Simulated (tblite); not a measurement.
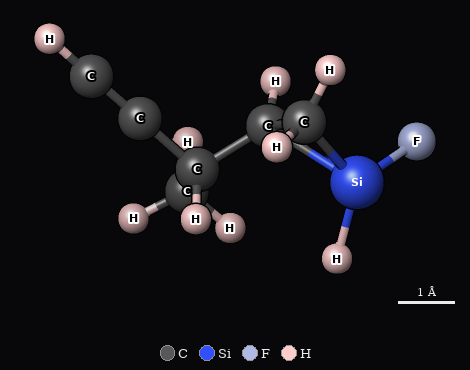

*The starting structure (ball-and-stick view, seen at a tilt).*

Bond lengths as drawn: C–C 1.22 to 1.52 Å, C–H 1.06 to 1.11 Å, C–Si 1.81 to 1.92 Å, F–Si 1.59 Å and H–Si 1.48 Å.

## Geometry relaxation of C6H9FSi

System: C6H9FSi.
Method: GFN2-xTB geometry optimisation, gas phase (tblite 0.8.0).

It belongs to a series of runs on one base structure; here: constitutional isomer.

Output
```
step      E/eV     max force
  0    -647.83667    2.358
  1    -647.94161    5.207
  2    -648.03051    2.421
  3    -648.12543    0.683
  4    -648.16650    0.617
  5    -648.23020    0.966
  6    -648.27609    0.909
  7    -648.33298    0.599
  8    -648.36792    0.448
  9    -648.39110    0.396
 10    -648.40835    0.441
 11    -648.42932    0.434
 12    -648.44261    0.224
 13    -648.44863    0.145
 14    -648.45106    0.119
 15    -648.45312    0.111
 16    -648.45529    0.120
 17    -648.45738    0.109
 18    -648.45937    0.130
 19    -648.46148    0.146
 20    -648.46366    0.114
 21    -648.46544    0.108
 22    -648.46671    0.090
 23    -648.46784    0.085
 24    -648.46924    0.092
 25    -648.47085    0.098
 26    -648.47221    0.083
 27    -648.47311    0.066
 28    -648.47375    0.066
 29    -648.47432    0.059
 30    -648.47477    0.051
 31    -648.47509    0.047
 32    -648.47536    0.036
 33    -648.47568    0.048
 34    -648.47603    0.052
 35    -648.47638    0.058
 36    -648.47670    0.052
 37    -648.47700    0.057
 38    -648.47725    0.050
 39    -648.47744    0.035
 40    -648.47759    0.037
 41    -648.47773    0.031
 42    -648.47785    0.030
 43    -648.47793    0.020
 44    -648.47799    0.022
 45    -648.47807    0.025
 46    -648.47818    0.032
 47    -648.47835    0.040
 48    -648.47853    0.039
 49    -648.47869    0.028
 50    -648.47881    0.032
 51    -648.47891    0.031
 52    -648.47899    0.020
 53    -648.47903    0.014
 54    -648.47907    0.016
 55    -648.47910    0.015
 56    -648.47913    0.011
 57    -648.47915    0.011
 58    -648.47917    0.013
 59    -648.47919    0.018
 60    -648.47923    0.019
 61    -648.47927    0.018
 62    -648.47931    0.018
 63    -648.47934    0.015
 64    -648.47938    0.020
 65    -648.47943    0.021
 66    -648.47947    0.015
 67    -648.47950    0.012
 68    -648.47952    0.013
 69    -648.47954    0.013
 70    -648.47956    0.008
```

Trajectory as extended XYZ (Å, eV, eV/Å), 13 of the 71 frames kept, from step=0 to step=70
```
17
Properties=species:S:1:pos:R:3:forces:R:3 step=0 energy=-647.83667
C     2.3358   -0.3136    1.7206   -0.9600   0.1270  -1.2240
C     1.5853   -0.2166    0.7672    1.8460  -0.2470   1.3870
C     0.7013   -0.1119   -0.3845    0.1360   0.0110   0.9510
C     0.7446   -1.3746   -1.2352    0.0820  -0.8440   0.3570
C    -0.6580    0.1097    0.2441   -0.5900  -0.3150  -1.6490
C    -1.1085    1.4645    0.6872    0.4580   1.3320   1.7080
Si   -1.9738    1.0076   -0.8345    0.7500  -0.8790  -2.0550
F    -3.3043    0.1639   -0.6152   -1.0420  -0.1920  -0.1000
H     2.9805   -0.3933    2.5643   -0.4160   0.0500  -0.4330
H     1.0026    0.7438   -0.9971   -0.0400   0.0770   0.0710
H     1.7554   -1.5599   -1.6073   -0.1270   0.1000   0.0470
H     0.4481   -2.2666   -0.6424    0.1720   0.5830  -0.2400
H     0.0661   -1.3151   -2.0769   -0.1020   0.1620  -0.1020
H    -1.0606   -0.7632    0.7274    0.2000   0.0080   0.6110
H    -1.7097    1.5274    1.5916    0.2130  -0.0530  -0.0130
H    -0.4076    2.2922    0.6294    0.1190  -0.2530   0.1630
H    -1.4043    1.0178   -2.1958   -0.6990   0.3330   0.5230
17
Properties=species:S:1:pos:R:3:forces:R:3 step=6 energy=-648.27609
C     2.3370   -0.3138    1.7208    0.5490  -0.0770   0.7210
C     1.6531   -0.2275    0.7506   -0.5400   0.0090  -0.4950
C     0.7117   -0.1275   -0.3509    0.1830  -0.0180   0.1370
C     0.7557   -1.3809   -1.2172    0.0550  -0.3220  -0.0090
C    -0.6920    0.0702    0.1672    0.3090   0.2590   0.6380
C    -1.1208    1.4915    0.6801    0.1130  -0.0270   0.0540
Si   -1.9529    0.8806   -0.8923    0.0280   0.2610  -0.4880
F    -3.3924    0.2046   -0.6647   -0.3460   0.1190  -0.1980
H     2.9694   -0.3920    2.5582   -0.0410   0.0160  -0.1050
H     0.9998    0.7310   -0.9581    0.0300   0.2020  -0.1150
H     1.7564   -1.5543   -1.6033    0.0670  -0.0130   0.0070
H     0.4542   -2.2520   -0.6327    0.0640   0.0760  -0.0390
H     0.0718   -1.2876   -2.0562   -0.0410   0.0540  -0.0280
H    -1.0154   -0.7302    0.8089    0.0690  -0.2280   0.3340
H    -1.6882    1.5225    1.6205    0.2790  -0.0880  -0.4900
H    -0.3586    2.2792    0.6661   -0.2970  -0.4320  -0.0750
H    -1.4957    1.0981   -2.2538   -0.4810   0.2080   0.1510
17
Properties=species:S:1:pos:R:3:forces:R:3 step=12 energy=-648.44261
C     2.3657   -0.3211    1.7431    0.0390  -0.0070   0.0400
C     1.6659   -0.2435    0.7763   -0.0410   0.0720  -0.0580
C     0.7347   -0.1310   -0.3303   -0.0370  -0.1440  -0.0610
C     0.7755   -1.3867   -1.2102    0.0450  -0.0340   0.0130
C    -0.6728    0.0410    0.2167    0.0170  -0.1370  -0.1390
C    -1.1137    1.4598    0.6315    0.0300   0.1200   0.1600
Si   -1.9498    0.8232   -0.9107   -0.0940  -0.0580  -0.0790
F    -3.4749    0.3149   -0.7828   -0.0710   0.0350  -0.0120
H     2.9949   -0.3921    2.5777    0.0520  -0.0170   0.0330
H     1.0004    0.7453   -0.9435   -0.0120  -0.1220   0.1490
H     1.7758   -1.5647   -1.6007   -0.0250   0.0280   0.0070
H     0.4729   -2.2568   -0.6270    0.0400   0.0520  -0.0460
H     0.0791   -1.2698   -2.0416    0.0910  -0.0280   0.0480
H    -0.9402   -0.7328    0.9340    0.0590   0.0050  -0.1280
H    -1.6666    1.4934    1.5552   -0.1520   0.0660   0.1510
H    -0.3483    2.2165    0.6294    0.1180   0.1420  -0.1170
H    -1.7056    1.2165   -2.2738   -0.0590   0.0270   0.0380
17
Properties=species:S:1:pos:R:3:forces:R:3 step=18 energy=-648.45937
C     2.3735   -0.3241    1.7470   -0.0070  -0.0060  -0.0070
C     1.6628   -0.2400    0.7878    0.0040  -0.0790   0.0340
C     0.7348   -0.1487   -0.3238   -0.0050   0.0660  -0.0090
C     0.7907   -1.3975   -1.2090    0.0030   0.0430   0.0360
C    -0.6750    0.0394    0.2096   -0.0590  -0.0850  -0.0790
C    -1.1128    1.4644    0.6388   -0.0380  -0.0020  -0.0480
Si   -1.9681    0.8250   -0.9017   -0.0220  -0.0170   0.0050
F    -3.5048    0.3376   -0.7974    0.0250   0.0260   0.0330
H     3.0082   -0.3947    2.5784    0.0320   0.0050   0.0110
H     1.0046    0.7283   -0.9206    0.0500   0.0510  -0.0750
H     1.7916   -1.5619   -1.6022   -0.0040   0.0000   0.0520
H     0.4867   -2.2673   -0.6311    0.0570  -0.0420  -0.0270
H     0.0990   -1.2774   -2.0413    0.0300  -0.0240   0.0010
H    -0.9293   -0.7481    0.9124   -0.0930   0.0070   0.0110
H    -1.6752    1.5145    1.5624    0.0770   0.0320   0.0220
H    -0.3450    2.2247    0.5972   -0.0250   0.0070   0.0060
H    -1.7486    1.2379   -2.2635   -0.0250   0.0170   0.0340
17
Properties=species:S:1:pos:R:3:forces:R:3 step=23 energy=-648.46784
C     2.3790   -0.3289    1.7511   -0.0240  -0.0070  -0.0290
C     1.6549   -0.2565    0.8001   -0.0200   0.0270   0.0260
C     0.7332   -0.1511   -0.3201   -0.0020  -0.0240   0.0280
C     0.8060   -1.4013   -1.2023    0.0150  -0.0090  -0.0250
C    -0.6877    0.0336    0.1937    0.0200   0.0650   0.0350
C    -1.1214    1.4645    0.6327    0.0260  -0.0180  -0.0030
Si   -1.9912    0.8269   -0.8983    0.0140   0.0280   0.0180
F    -3.5313    0.3567   -0.7907    0.0010  -0.0120   0.0420
H     3.0250   -0.3959    2.5764   -0.0250  -0.0060  -0.0400
H     1.0215    0.7245   -0.9181   -0.0310  -0.0390   0.0330
H     1.8104   -1.5560   -1.5864    0.0640   0.0260   0.0160
H     0.5158   -2.2853   -0.6391    0.0030   0.0160   0.0410
H     0.1241   -1.2902   -2.0421   -0.0150  -0.0080  -0.0300
H    -0.9555   -0.7568    0.8904   -0.0420   0.0490  -0.0050
H    -1.6508    1.5405    1.5743    0.0160  -0.0820  -0.0140
H    -0.3551    2.2262    0.5739    0.0130  -0.0340  -0.0550
H    -1.7838    1.2609   -2.2524   -0.0140   0.0290  -0.0390
17
Properties=species:S:1:pos:R:3:forces:R:3 step=29 energy=-648.47432
C     2.3775   -0.3365    1.7490    0.0140  -0.0050   0.0320
C     1.6365   -0.2622    0.8128   -0.0330   0.0130  -0.0430
C     0.7255   -0.1602   -0.3143   -0.0180  -0.0110  -0.0370
C     0.8249   -1.4072   -1.1995    0.0010  -0.0060   0.0200
C    -0.6986    0.0365    0.1810   -0.0020  -0.0280  -0.0240
C    -1.1206    1.4647    0.6248    0.0300  -0.0010   0.0130
Si   -2.0074    0.8398   -0.8984   -0.0100   0.0080  -0.0500
F    -3.5448    0.3678   -0.7638   -0.0030  -0.0180   0.0270
H     3.0325   -0.4005    2.5653    0.0020  -0.0120   0.0210
H     1.0233    0.7137   -0.9076   -0.0280   0.0230  -0.0010
H     1.8421   -1.5388   -1.5649   -0.0410   0.0010   0.0110
H     0.5432   -2.2933   -0.6333    0.0120   0.0170  -0.0180
H     0.1493   -1.3068   -2.0485    0.0480  -0.0180   0.0290
H    -0.9950   -0.7455    0.8747    0.0200  -0.0090   0.0000
H    -1.6221    1.5292    1.5810   -0.0050   0.0180  -0.0050
H    -0.3527    2.2200    0.5360    0.0270   0.0150   0.0240
H    -1.8207    1.2912   -2.2513   -0.0160   0.0130   0.0000
17
Properties=species:S:1:pos:R:3:forces:R:3 step=35 energy=-648.47638
C     2.3710   -0.3401    1.7486   -0.0150   0.0030  -0.0050
C     1.6269   -0.2576    0.8147    0.0160   0.0090  -0.0120
C     0.7201   -0.1602   -0.3173    0.0020   0.0080  -0.0070
C     0.8331   -1.4096   -1.1943    0.0100  -0.0070  -0.0170
C    -0.7045    0.0342    0.1710   -0.0090  -0.0030   0.0040
C    -1.1117    1.4638    0.6200   -0.0430   0.0370  -0.0130
Si   -2.0129    0.8492   -0.9022    0.0110  -0.0090   0.0110
F    -3.5450    0.3634   -0.7402    0.0330   0.0120   0.0040
H     3.0279   -0.4081    2.5639   -0.0200  -0.0060   0.0030
H     1.0097    0.7181   -0.9078    0.0200  -0.0070  -0.0220
H     1.8512   -1.5350   -1.5536    0.0390  -0.0070   0.0040
H     0.5555   -2.2967   -0.6298   -0.0030   0.0010   0.0220
H     0.1678   -1.3210   -2.0502   -0.0210   0.0040  -0.0120
H    -1.0006   -0.7471    0.8655   -0.0050  -0.0140  -0.0030
H    -1.6135    1.5324    1.5755   -0.0110   0.0070   0.0070
H    -0.3404    2.2173    0.5346    0.0180  -0.0220   0.0060
H    -1.8417    1.3089   -2.2555   -0.0240  -0.0050   0.0290
17
Properties=species:S:1:pos:R:3:forces:R:3 step=41 energy=-648.47773
C     2.3614   -0.3415    1.7482   -0.0150   0.0030  -0.0150
C     1.6248   -0.2506    0.8090    0.0210  -0.0030   0.0170
C     0.7185   -0.1581   -0.3236    0.0160   0.0130   0.0120
C     0.8412   -1.4118   -1.1940   -0.0040   0.0060   0.0070
C    -0.7065    0.0335    0.1675    0.0100   0.0060  -0.0020
C    -1.1104    1.4668    0.6179    0.0140  -0.0230   0.0030
Si   -2.0124    0.8521   -0.9029   -0.0070   0.0120   0.0280
F    -3.5402    0.3633   -0.7225   -0.0110   0.0020   0.0040
H     3.0151   -0.4161    2.5656   -0.0200   0.0020   0.0010
H     1.0066    0.7184   -0.9179    0.0070  -0.0060  -0.0150
H     1.8636   -1.5360   -1.5436   -0.0010   0.0020  -0.0090
H     0.5643   -2.2946   -0.6228   -0.0070  -0.0130   0.0130
H     0.1777   -1.3309   -2.0524    0.0040  -0.0030  -0.0130
H    -1.0033   -0.7516    0.8580    0.0050   0.0050  -0.0070
H    -1.6144    1.5398    1.5725    0.0050  -0.0080  -0.0060
H    -0.3265    2.2078    0.5373   -0.0150   0.0030  -0.0010
H    -1.8664    1.3215   -2.2534   -0.0010   0.0020  -0.0170
17
Properties=species:S:1:pos:R:3:forces:R:3 step=47 energy=-648.47835
C     2.3550   -0.3409    1.7498    0.0060   0.0010   0.0190
C     1.6275   -0.2458    0.8046   -0.0260   0.0040  -0.0280
C     0.7228   -0.1554   -0.3294   -0.0160  -0.0120  -0.0170
C     0.8436   -1.4144   -1.1936    0.0090   0.0020   0.0010
C    -0.7028    0.0353    0.1617    0.0020   0.0080   0.0030
C    -1.1070    1.4651    0.6199    0.0030   0.0100   0.0070
Si   -2.0158    0.8584   -0.8983    0.0000  -0.0110  -0.0370
F    -3.5417    0.3650   -0.7102   -0.0010   0.0060   0.0030
H     2.9996   -0.4185    2.5736   -0.0030   0.0050   0.0080
H     1.0109    0.7161   -0.9313    0.0020  -0.0010   0.0110
H     1.8673   -1.5375   -1.5416   -0.0140  -0.0210   0.0030
H     0.5654   -2.2943   -0.6158    0.0090   0.0240  -0.0310
H     0.1836   -1.3370   -2.0563    0.0090  -0.0100   0.0310
H    -0.9998   -0.7525    0.8493    0.0130   0.0040  -0.0070
H    -1.6117    1.5361    1.5741    0.0140  -0.0150   0.0110
H    -0.3261    2.2085    0.5392   -0.0010   0.0110   0.0000
H    -1.8778    1.3238   -2.2528   -0.0050  -0.0030   0.0210
17
Properties=species:S:1:pos:R:3:forces:R:3 step=52 energy=-648.47899
C     2.3452   -0.3398    1.7527   -0.0180   0.0050  -0.0050
C     1.6264   -0.2409    0.8008    0.0010  -0.0010   0.0090
C     0.7263   -0.1537   -0.3377    0.0090   0.0040  -0.0010
C     0.8497   -1.4168   -1.1938    0.0000  -0.0070  -0.0040
C    -0.6987    0.0387    0.1529    0.0020  -0.0090  -0.0020
C    -1.1040    1.4652    0.6195    0.0010  -0.0040   0.0000
Si   -2.0204    0.8611   -0.8967    0.0040   0.0000   0.0170
F    -3.5461    0.3719   -0.6957    0.0040  -0.0030   0.0010
H     2.9806   -0.4190    2.5841   -0.0070   0.0080  -0.0090
H     1.0161    0.7143   -0.9427    0.0070   0.0130   0.0060
H     1.8731   -1.5455   -1.5383    0.0080  -0.0040  -0.0090
H     0.5698   -2.2926   -0.6133   -0.0040  -0.0160   0.0110
H     0.1907   -1.3468   -2.0563   -0.0050   0.0060  -0.0110
H    -0.9921   -0.7515    0.8388   -0.0040  -0.0050   0.0060
H    -1.5999    1.5245    1.5791    0.0010   0.0040   0.0030
H    -0.3268    2.2129    0.5395   -0.0010   0.0010  -0.0050
H    -1.8968    1.3302   -2.2498    0.0030   0.0070  -0.0050
17
Properties=species:S:1:pos:R:3:forces:R:3 step=58 energy=-648.47917
C     2.3383   -0.3375    1.7548   -0.0030   0.0040  -0.0010
C     1.6250   -0.2398    0.7988    0.0070  -0.0060   0.0060
C     0.7281   -0.1536   -0.3416    0.0000   0.0020   0.0110
C     0.8508   -1.4190   -1.1953   -0.0020   0.0090   0.0000
C    -0.6969    0.0382    0.1506   -0.0010   0.0020   0.0010
C    -1.1020    1.4640    0.6207   -0.0020   0.0000  -0.0050
Si   -2.0205    0.8621   -0.8949   -0.0010   0.0010   0.0070
F    -3.5456    0.3720   -0.6911    0.0020  -0.0040  -0.0010
H     2.9732   -0.4158    2.5863   -0.0040   0.0080   0.0030
H     1.0193    0.7162   -0.9442   -0.0050  -0.0120  -0.0020
H     1.8741   -1.5500   -1.5401   -0.0010   0.0000  -0.0040
H     0.5700   -2.2932   -0.6119   -0.0020   0.0020  -0.0050
H     0.1916   -1.3484   -2.0579   -0.0010  -0.0050  -0.0050
H    -0.9897   -0.7524    0.8368    0.0020  -0.0010  -0.0040
H    -1.5959    1.5222    1.5816    0.0060   0.0010  -0.0040
H    -0.3271    2.2141    0.5386    0.0040  -0.0080  -0.0010
H    -1.8996    1.3330   -2.2480    0.0020   0.0050   0.0030
17
Properties=species:S:1:pos:R:3:forces:R:3 step=64 energy=-648.47938
C     2.3292   -0.3312    1.7607    0.0130   0.0010   0.0040
C     1.6248   -0.2418    0.7975   -0.0130   0.0090  -0.0130
C     0.7296   -0.1553   -0.3443   -0.0060  -0.0090  -0.0120
C     0.8508   -1.4201   -1.1990    0.0010  -0.0110   0.0000
C    -0.6952    0.0370    0.1483    0.0000  -0.0010   0.0010
C    -1.0985    1.4623    0.6211    0.0100  -0.0020   0.0070
Si   -2.0218    0.8633   -0.8916    0.0020  -0.0040  -0.0150
F    -3.5448    0.3686   -0.6855   -0.0010  -0.0010  -0.0020
H     2.9617   -0.4044    2.5942   -0.0020   0.0030   0.0090
H     1.0209    0.7135   -0.9476    0.0020   0.0030   0.0010
H     1.8738   -1.5537   -1.5446   -0.0040   0.0060   0.0050
H     0.5689   -2.2931   -0.6141    0.0000  -0.0060  -0.0110
H     0.1921   -1.3516   -2.0627    0.0000   0.0080   0.0130
H    -0.9867   -0.7551    0.8332   -0.0060   0.0010   0.0000
H    -1.5871    1.5211    1.5844    0.0010   0.0000   0.0030
H    -0.3225    2.2104    0.5351    0.0050   0.0030   0.0020
H    -1.9023    1.3422   -2.2423   -0.0030  -0.0010   0.0060
17
Properties=species:S:1:pos:R:3:forces:R:3 step=70 energy=-648.47956
C     2.3252   -0.3255    1.7628   -0.0020   0.0030  -0.0030
C     1.6231   -0.2414    0.7972    0.0030  -0.0020   0.0060
C     0.7297   -0.1586   -0.3463    0.0030   0.0010   0.0040
C     0.8509   -1.4228   -1.2012    0.0000   0.0010   0.0000
C    -0.6945    0.0348    0.1466   -0.0010  -0.0010   0.0010
C    -1.0937    1.4602    0.6216   -0.0030   0.0030   0.0000
Si   -2.0218    0.8633   -0.8900    0.0000   0.0050   0.0060
F    -3.5440    0.3659   -0.6831    0.0010   0.0010  -0.0010
H     2.9514   -0.3932    2.6017   -0.0010   0.0020  -0.0020
H     1.0216    0.7105   -0.9492   -0.0020  -0.0020  -0.0040
H     1.8739   -1.5541   -1.5465    0.0010  -0.0040  -0.0030
H     0.5684   -2.2976   -0.6196    0.0020  -0.0030   0.0010
H     0.1917   -1.3509   -2.0638    0.0000   0.0010  -0.0030
H    -0.9877   -0.7569    0.8310   -0.0020  -0.0030   0.0010
H    -1.5782    1.5204    1.5868   -0.0010  -0.0020   0.0030
H    -0.3166    2.2070    0.5323    0.0020   0.0000   0.0020
H    -1.9064    1.3509   -2.2372   -0.0010  -0.0010  -0.0080
```

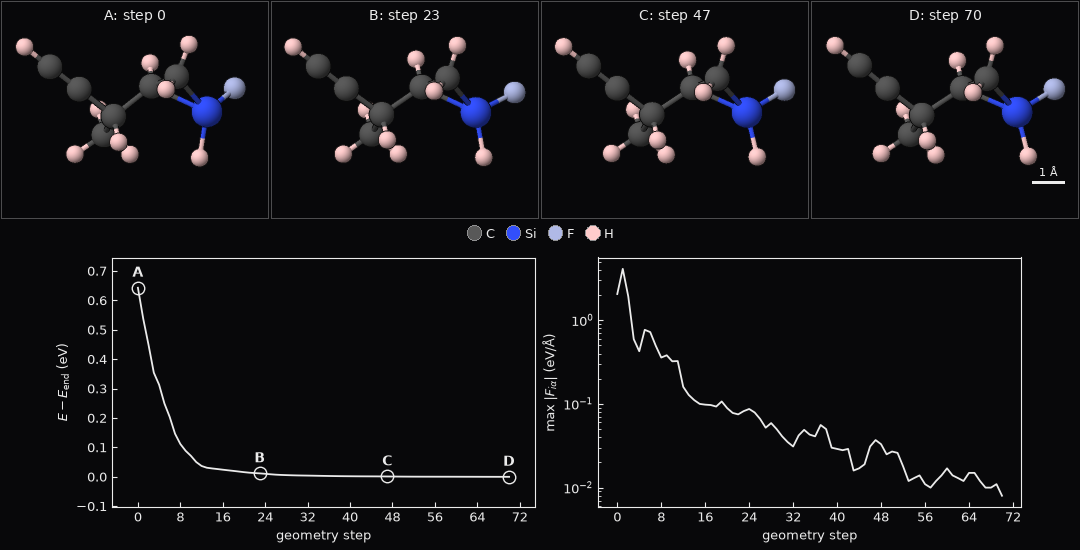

*Frames of the relaxation (ball-and-stick view, seen at a tilt) above the curves, on which the letters mark them (steps are counted from 0).*

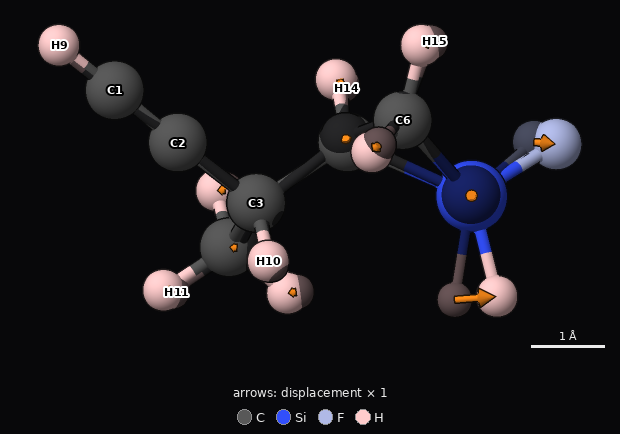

*Start (faint) and end (solid) with the displacements as orange arrows, at true length (ball-and-stick view, seen at a tilt). The two geometries are laid on each other by the best rigid fit.*

Over 70 geometry steps the energy falls by 0.643 eV. The largest force component goes from 2.1 to 0.008 eV/Å. H17 moves most after the best rigid fit: 0.61 Å. By element the largest moves are H 0.61 Å, F 0.32 Å, Si 0.16 Å, C 0.13 Å. Distances before and after: C6–Si7 1.809 → 1.872 Å, C5–C6 1.495 → 1.555 Å, C5–Si7 1.924 → 1.877 Å, Si7–H17 1.476 → 1.437 Å. Among the angles that change: C5–Si7–H17 104.9° → 127.6°, C5–Si7–F8 104.3° → 117.4°, F8–Si7–H17 117.0° → 107.5°. (Atoms are counted from 1 in the order of the input.)

The run was set up as follows.

The input
```
{"job": {"kind": "relax", "xc": "GFN2-xTB", "basis": "xTB"}, "charge": 0, "multiplicity": 1}
C      2.335800    -0.313600     1.720600
C      1.585300    -0.216600     0.767200
C      0.701300    -0.111900    -0.384500
C      0.744600    -1.374600    -1.235200
C     -0.658000     0.109700     0.244100
C     -1.108500     1.464500     0.687200
Si    -1.973800     1.007600    -0.834500
F     -3.304300     0.163900    -0.615200
H      2.980500    -0.393300     2.564300
H      1.002600     0.743800    -0.997100
H      1.755400    -1.559900    -1.607300
H      0.448100    -2.266600    -0.642400
H      0.066100    -1.315100    -2.076900
H     -1.060600    -0.763200     0.727400
H     -1.709700     1.527400     1.591600
H     -0.407600     2.292200     0.629400
H     -1.404300     1.017800    -2.195800
```

The first line tells a small driver script what to run in tblite; the rest is the geometry in Å.

Run as:
```bash
OMP_NUM_THREADS=1 python <driver script> task.json out
```

Results in brief

```json
{"quantity": "outcome", "value": "converged"}
{"quantity": "total energy", "value": "−648.4796 eV"}
{"quantity": "hardware", "value": "1 CPU thread, shared host"}
{"quantity": "wall time", "value": "0.52 s"}
{"quantity": "peak memory", "value": "0.17 GiB"}
```

Hardware: one thread of Arm Neoverse V1. The machine was shared with other jobs.
